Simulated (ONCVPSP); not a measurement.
Pseudopotential generation for At

- system: astatine (At, Z = 85), core [Xe] 4f14 5d10, reference valence 6s2 6p3 (an ion of charge +2), valence charge 7.
- method: ONCV potential, PBEsol, scalar-relativistic, made with ONCVPSP 4.0.1

Input:
```
# ATOM AND REFERENCE CONFIGURATION
# atsym  z   nc   nv     iexc    psfile
  At 85.00   13    2  -116133      upf
#
#   n    l    f
    1    0    2.00
    2    0    2.00
    2    1    6.00
    3    0    2.00
    3    1    6.00
    3    2   10.00
    4    0    2.00
    4    1    6.00
    4    2   10.00
    4    3   14.00
    5    0    2.00
    5    1    6.00
    5    2   10.00
    6    0    2.00
    6    1    3.00
#
# PSEUDOPOTENTIAL AND OPTIMIZATION
# lmax
    1
#
#   l,   rc,      ep,       ncon, nbas, qcut
    0    1.75    0.00    3    7    4.30
    1    2.15    0.00    4    8    4.60
#
# LOCAL POTENTIAL
# lloc, lpopt,  rc(5),   dvloc0
    4    5    1.65    2.00
#
# VANDERBILT-KLEINMAN-BYLANDER PROJECTORs
# l, nproj, debl
    0    3    3.90
    1    3    2.30
#
# MODEL CORE CHARGE
# icmod, fcfact, rcfact
    2    0.40    1.00
#
# LOG DERIVATIVE ANALYSIS
# epsh1, epsh2, depsh
   -3.00    5.00    0.02
#
# OUTPUT GRID
# rlmax, drl
    6.00    0.01
#
# TEST CONFIGURATIONS
# ncnf
    4
# nvcnf
#   n    l    f
    2
    6    0    2.00
    6    1    5.00
#
    2
    6    0    2.00
    6    1    4.00
#
    2
    6    0    2.00
    6    1    2.00
#
    2
    6    0    1.00
    6    1    5.00
#
```

Hardware: 1 CPU thread, shared host.

Launched with:
```bash
oncvpsp.x < At.dat > At.out
```

The program's output (extracts):
```
ONCVPSP  (Optimized Norm-Conservinng Vanderbilt PSeudopotential)
scalar-relativistic version 4.0.1

#   n    l    f        energy (Ha)
    1    0    2.00    -3.5254358E+03
    2    0    2.00    -6.3971147E+02
    2    1    6.00    -5.4405244E+02
    3    0    2.00    -1.5661070E+02
    3    1    6.00    -1.2948378E+02
    3    2   10.00    -1.0312173E+02
    4    0    2.00    -3.7413215E+01
    4    1    6.00    -2.8532092E+01
    4    2   10.00    -1.8659802E+01
    4    3   14.00    -7.8567744E+00
    5    0    2.00    -7.5598091E+00
    5    1    6.00    -4.9958407E+00
    5    2   10.00    -2.1553335E+00
    6    0    2.00    -1.3721693E+00
    6    1    3.00    -8.5022248E-01

Reference configufation results
  iterations    22
  all-electron total energy (Ha)   -2.28609156D+04

Begin loop to  construct optimized pseudo wave functions
and semi-local pseudopoentials for all angular momenta

   Wellstate for l =  0  n =  9
     eigenvalue =   2.5278
     asymptotic potential =   3.0278
     half-point radius =  3.8979

   Wellstate for l =  0  n = 10
     eigenvalue =   6.4278
     asymptotic potential =   6.9278
     half-point radius =  3.3567

Calculating optimized projector #   1

 for l=   0

    Fraction of norm inside rc  0.437370
    Optimizing pswf for qcut=   4.30 a_B^-1,  ecut=   9.26 Ha
    Residual kinetic energy error=  5.43D-04 Ha
 ERROR pspot:  first pseudo wave function has node,          program will stop
 ERROR pspot: try changing psp parameters for this l
```

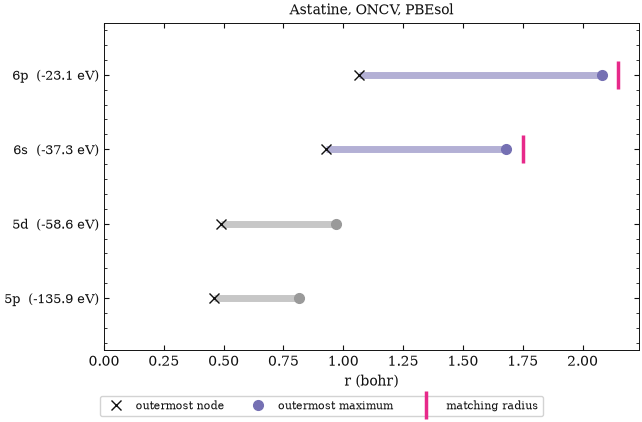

**Figure 1.** Outer shells of the all-electron reference atom: each bar runs from the outermost node (or the nucleus) to the outermost maximum of u(r); the tick is the radius chosen for the pseudo-wave. Shells without a tick have no pseudo-wave of their own. Levels, nodes and maxima are from ld1.x, scalar-relativistic.

- Radii against the shells: 6s: 1.75 bohr, outside the maximum; 6p: 2.15 bohr, outside the maximum.

What the run reported:

- outcome: ended with an error

Diagnosis:

The generator stopped with the message “ERROR pspot: first pseudo wave function has node, program will stop”. In words: the optimised pseudo-wave of the first projector has a node, so the radial equation cannot be inverted for a potential. It was at work on the s channel when it stopped.

Time and hardware: the ONCVPSP run behind this lasted 0.33 s of wall time on one thread (processor not recorded).
